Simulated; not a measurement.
# Simulated scanning tunnelling microscopy of Pb(511)

Constant-current images of Pb(511), simulated with PBE-D3(BJ), 18 × 8 k-points in the plane, at a sample bias of −1.2 V and +1.2 V. Heights count from the topmost atom.

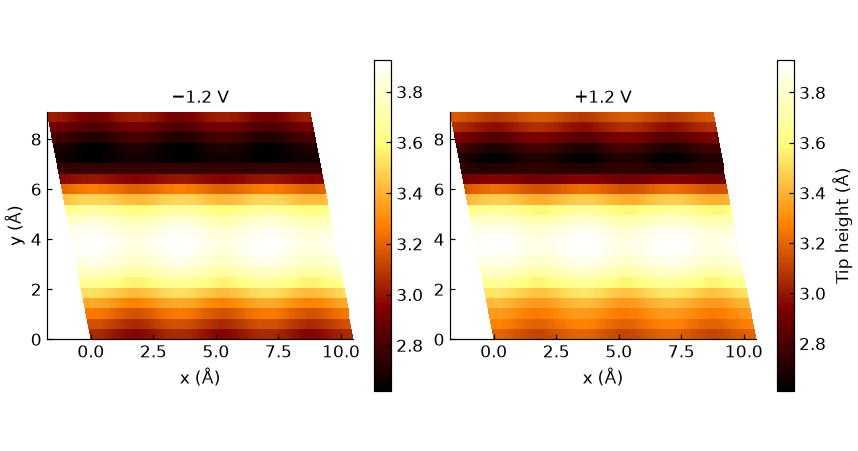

At −1.2 V, where electrons tunnel out of filled states of the sample, the tip stands highest along rows of Pb atoms, the edges of this face's steps, and its height varies by 1.31 Å. At +1.2 V, where electrons tunnel into empty states of the sample, the tip stands highest along rows of Pb atoms, the edges of this face's steps, and its height varies by 1.32 Å. Both polarities show the maximum at the same kind of site. The images rest on the density of states at the tip's centre (Tersoff–Hamann), without a real tip's shape or forces.

Measured cost: 2.7 min on 4 threads of Intel Xeon Platinum 8488C (Sapphire Rapids), shared host (SCF and DOS, PBE-D3(BJ), Pb, 10 atoms, k-mesh 18×8×1, cutoff 420 eV).
